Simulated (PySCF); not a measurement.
## Geometry relaxation of CH5BGeO4

System: CH5BGeO4, multiplicity 3, SMILES C[O][Ge][O]B(O)O.
Method: PBE0-D3(BJ)/def2-SVP geometry optimisation, gas phase (PySCF 2.14.0).

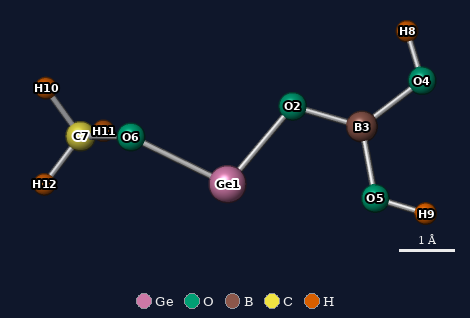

The input geometry (ball-and-stick view, seen at a tilt; atoms are numbered from 1 in the order of the input). Sticks mark near contacts. Bond lengths as drawn: B–O 1.32 to 1.40 Å, C–H 1.09 to 1.10 Å, C–O 1.37 Å, Ge–O 1.89 to 1.97 Å and H–O 0.96 Å.

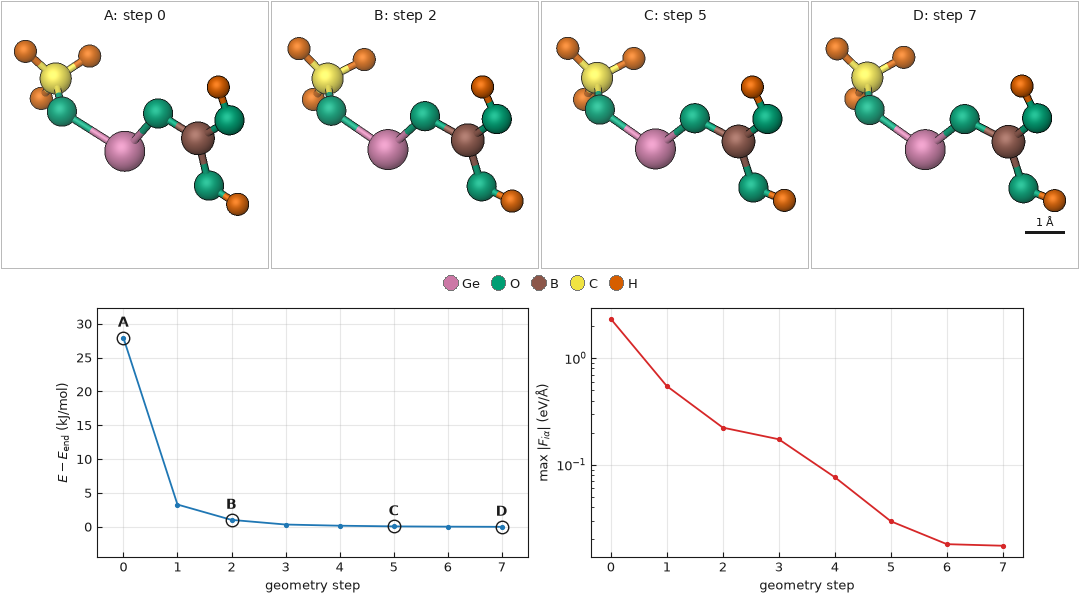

Frames of the relaxation (ball-and-stick view, seen at a tilt) above the curves, on which the letters mark them (steps are counted from 0).

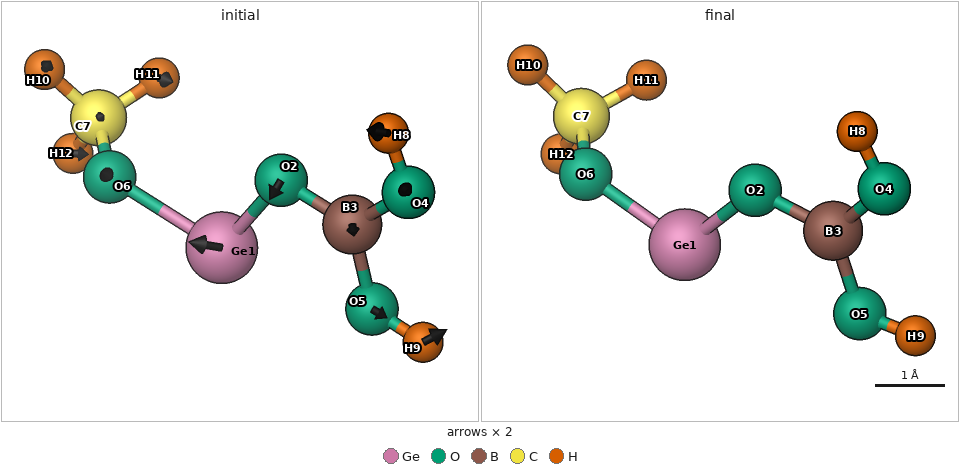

Before (left) and after (right) the relaxation, at one scale (ball-and-stick view, seen at a tilt). The black arrows give the displacements, magnified 2 times. Over 7 geometry steps the energy falls by 27.9 kJ/mol. The largest force component goes from 2.3 to 0.017 eV/Å. The atom that moves furthest after the best rigid fit is Ge1 (0.27 Å). By element the largest moves are Ge 0.27 Å, H 0.22 Å, O 0.17 Å, B 0.10 Å, C 0.06 Å. Among the contacts that change: Ge1–O6 1.968 → 1.808 Å, Ge1–O2 1.890 → 1.817 Å, O2–B3 1.321 → 1.364 Å, O6–C7 1.367 → 1.404 Å. Among the angles that change: Ge1–O2–B3 112.4° → 121.5°, O2–Ge1–O6 104.2° → 109.8°, B3–O5–H9 117.7° → 112.4°. (Atoms are counted from 1 in the order of the input.)

The input and output of the run follow.

## Input file
```
{"job": {"xc": "PBE0", "basis": "def2-SVP", "d3": "d3bj", "grid": 2, "kind": "geom", "shake": 0.01}, "charge": 0, "multiplicity": 3}
Ge    -0.210479     0.213766     1.025994
O      0.907263     0.210862    -0.497477
B      2.182960     0.061272    -0.186952
O      3.240141     0.040102    -1.100466
O      2.486878    -0.081858     1.142408
O     -1.976722     0.728807     0.326079
C     -2.995918    -0.140986     0.052807
H      2.928575     0.162470    -2.003893
H      3.416572    -0.176888     1.381484
H     -3.627347     0.363232    -0.694050
H     -2.682076    -1.093486    -0.367266
H     -3.631357    -0.314879     0.938332
```

The first line tells a small driver script what to run in PySCF; the rest is the geometry in Å.

Command:
```bash
OMP_NUM_THREADS=1 python <driver script> task.json out
```

## What the program printed
```
step   0  E = -2442.75717758  max force = 0.045419
step   1  E = -2442.76656263  max force = 0.010637
step   2  E = -2442.76742637  max force = 0.004337
step   3  E = -2442.76768796  max force = 0.003371
step   4  E = -2442.76775422  max force = 0.001486
step   5  E = -2442.76779225  max force = 0.000574
step   6  E = -2442.76780779  max force = 0.000350
step   7  E = -2442.76781752  max force = 0.000339
optimisation converged
```

## Trajectory as extended XYZ (Å, eV, eV/Å), 8 frames, from step=0 to step=7
```
12
Properties=species:S:1:pos:R:3:forces:R:3 step=0 energy=-66470.80851
Ge   -0.2105    0.2138    1.0260   -0.7913   0.2694  -1.1451
O     0.9073    0.2109   -0.4975   -1.7739   0.1851   0.0903
B     2.1830    0.0613   -0.1870    2.3356  -0.1660  -0.3301
O     3.2401    0.0401   -1.1005   -0.9506   0.0456   0.5141
O     2.4869   -0.0819    1.1424    0.1591  -0.0952   0.5636
O    -1.9767    0.7288    0.3261    1.7758   0.3248   0.4713
C    -2.9959   -0.1410    0.0528   -0.4471  -0.0577   0.3762
H     2.9286    0.1625   -2.0039   -0.0213  -0.0085   0.0767
H     3.4166   -0.1769    1.3815   -0.1798   0.0293  -0.2405
H    -3.6273    0.3632   -0.6940   -0.1957   0.1088  -0.1813
H    -2.6821   -1.0935   -0.3673    0.2075  -0.5289  -0.2115
H    -3.6314   -0.3149    0.9383   -0.1182  -0.1067   0.0163
12
Properties=species:S:1:pos:R:3:forces:R:3 step=1 energy=-66471.06389
Ge   -0.2870    0.2727    0.9991   -0.5470   0.1892  -0.3732
O     0.8597    0.2311   -0.4218   -0.0094  -0.0182   0.1612
B     2.1747    0.0510   -0.1234    0.0682  -0.0114   0.0621
O     3.1246    0.0308   -1.0954    0.1614  -0.0034  -0.1342
O     2.5234   -0.1126    1.1912   -0.1202  -0.0100   0.0573
O    -1.9138    0.7776    0.2891    0.4903  -0.1325   0.2877
C    -2.9323   -0.1389    0.0196   -0.1639   0.1727  -0.0503
H     2.7439    0.1704   -1.9687   -0.0078  -0.0063   0.0440
H     3.4632   -0.2234    1.3520    0.0835  -0.0044  -0.0882
H    -3.5633    0.3311   -0.7557   -0.0376  -0.0417  -0.0239
H    -2.5762   -1.1066   -0.3659    0.0845  -0.0735  -0.0003
H    -3.5783   -0.3106    0.8968   -0.0022  -0.0606   0.0580
12
Properties=species:S:1:pos:R:3:forces:R:3 step=2 energy=-66471.08740
Ge   -0.3201    0.3650    0.9574   -0.0819   0.0589  -0.2230
O     0.8693    0.2859   -0.4286    0.0358   0.0131   0.1413
B     2.1772    0.0560   -0.1201    0.0268  -0.0738   0.0478
O     3.1417    0.0262   -1.0829    0.0075   0.0131  -0.0168
O     2.5084   -0.1597    1.1907   -0.0333   0.0191   0.0195
O    -1.9318    0.8069    0.2473    0.1180   0.0409   0.1109
C    -2.9340   -0.1429    0.0268   -0.1381  -0.0441  -0.0526
H     2.7736    0.2008   -1.9544   -0.0082   0.0026  -0.0102
H     3.4470   -0.3085    1.3341    0.0308   0.0022  -0.0454
H    -3.5943    0.2638   -0.7607    0.0267  -0.0076   0.0232
H    -2.5411   -1.1152   -0.3168   -0.0076  -0.0120   0.0037
H    -3.5572   -0.3057    0.9242    0.0234  -0.0123   0.0018
12
Properties=species:S:1:pos:R:3:forces:R:3 step=3 energy=-66471.09451
Ge   -0.3415    0.4201    0.9212    0.0930  -0.0093  -0.0326
O     0.8919    0.3138   -0.4183   -0.0256  -0.0182   0.1734
B     2.1919    0.0479   -0.0996    0.0189   0.0383  -0.0744
O     3.1437    0.0196   -1.0773    0.0500  -0.0343   0.0550
O     2.5318   -0.1823    1.2054   -0.0090   0.0066  -0.0868
O    -1.9505    0.8216    0.2159   -0.0972   0.0398  -0.0330
C    -2.9472   -0.1460    0.0234   -0.0390  -0.0814  -0.0016
H     2.7638    0.2138   -1.9398   -0.0075   0.0000   0.0051
H     3.4731   -0.3459    1.3180   -0.0051   0.0011  -0.0036
H    -3.6262    0.2369   -0.7582    0.0186   0.0179   0.0111
H    -2.5444   -1.1191   -0.3096   -0.0140   0.0270   0.0002
H    -3.5479   -0.3080    0.9361    0.0168   0.0125  -0.0128
12
Properties=species:S:1:pos:R:3:forces:R:3 step=4 energy=-66471.09632
Ge   -0.3498    0.4339    0.9140    0.0533  -0.0211   0.0134
O     0.8986    0.3249   -0.4071    0.0421  -0.0039   0.0031
B     2.2006    0.0523   -0.0990   -0.0175   0.0031   0.0200
O     3.1601    0.0075   -1.0689   -0.0764   0.0101  -0.0191
O     2.5424   -0.1781    1.2031    0.0327  -0.0046   0.0242
O    -1.9672    0.8247    0.2153   -0.0590   0.0062  -0.0530
C    -2.9613   -0.1483    0.0221    0.0307  -0.0352   0.0260
H     2.7868    0.2006   -1.9345    0.0119  -0.0005  -0.0192
H     3.4839   -0.3490    1.3050   -0.0137  -0.0006   0.0171
H    -3.6493    0.2425   -0.7463   -0.0026   0.0160  -0.0025
H    -2.5576   -1.1147   -0.3272   -0.0027   0.0214  -0.0049
H    -3.5485   -0.3239    0.9404    0.0013   0.0090  -0.0053
12
Properties=species:S:1:pos:R:3:forces:R:3 step=5 energy=-66471.09735
Ge   -0.3511    0.4289    0.9263   -0.0169  -0.0059   0.0030
O     0.8984    0.3208   -0.3917    0.0058   0.0063   0.0295
B     2.2024    0.0534   -0.0899   -0.0059  -0.0223  -0.0205
O     3.1456    0.0008   -1.0750   -0.0115   0.0077  -0.0011
O     2.5588   -0.1685    1.2100    0.0084   0.0107  -0.0045
O    -1.9681    0.8250    0.2210    0.0095   0.0031  -0.0229
C    -2.9596   -0.1473    0.0149    0.0250  -0.0022   0.0148
H     2.7600    0.1861   -1.9370    0.0043  -0.0020   0.0017
H     3.5009   -0.3393    1.3052   -0.0068  -0.0002   0.0060
H    -3.6467    0.2547   -0.7490   -0.0068   0.0028   0.0008
H    -2.5539   -1.1073   -0.3478   -0.0025   0.0028  -0.0057
H    -3.5479   -0.3348    0.9299   -0.0029  -0.0009  -0.0011
12
Properties=species:S:1:pos:R:3:forces:R:3 step=6 energy=-66471.09778
Ge   -0.3553    0.4232    0.9393   -0.0161   0.0021   0.0100
O     0.8953    0.3147   -0.3758   -0.0093  -0.0063   0.0149
B     2.2014    0.0496   -0.0832    0.0060   0.0143  -0.0130
O     3.1339   -0.0076   -1.0779    0.0112  -0.0061  -0.0007
O     2.5711   -0.1575    1.2153   -0.0054  -0.0024  -0.0046
O    -1.9674    0.8270    0.2270    0.0180   0.0012  -0.0136
C    -2.9562   -0.1446    0.0072    0.0024   0.0157   0.0022
H     2.7396    0.1699   -1.9376   -0.0005  -0.0022   0.0058
H     3.5139   -0.3262    1.3047    0.0002  -0.0010  -0.0011
H    -3.6454    0.2690   -0.7487   -0.0062  -0.0039   0.0027
H    -2.5489   -1.0971   -0.3726    0.0014  -0.0051  -0.0042
H    -3.5433   -0.3480    0.9194   -0.0016  -0.0063   0.0016
12
Properties=species:S:1:pos:R:3:forces:R:3 step=7 energy=-66471.09804
Ge   -0.3609    0.4280    0.9503   -0.0089   0.0038   0.0147
O     0.8925    0.3137   -0.3599   -0.0108  -0.0002  -0.0048
B     2.2003    0.0491   -0.0755    0.0031  -0.0020  -0.0036
O     3.1238   -0.0187   -1.0779    0.0174  -0.0013   0.0015
O     2.5802   -0.1502    1.2209   -0.0075   0.0008   0.0010
O    -1.9682    0.8326    0.2281    0.0098  -0.0020  -0.0119
C    -2.9521   -0.1419   -0.0015   -0.0067   0.0152   0.0010
H     2.7227    0.1522   -1.9358   -0.0027  -0.0013   0.0038
H     3.5230   -0.3221    1.3037    0.0040  -0.0004  -0.0035
H    -3.6481    0.2786   -0.7473   -0.0015  -0.0014   0.0026
H    -2.5408   -1.0857   -0.3980    0.0029  -0.0049  -0.0029
H    -3.5339   -0.3632    0.9101    0.0009  -0.0065   0.0020
```

## Results in brief

```tsv
quantity	value
outcome	converged
total energy	−2442.767818 hartree
⟨S²⟩	2.005
dipole moment	1.23 D
point group	C1
hardware	1 CPU thread, shared host
wall time	3.4 min
peak memory	0.71 GiB
```

Hardware used: one thread of Arm Neoverse V1. The machine was shared with other jobs.
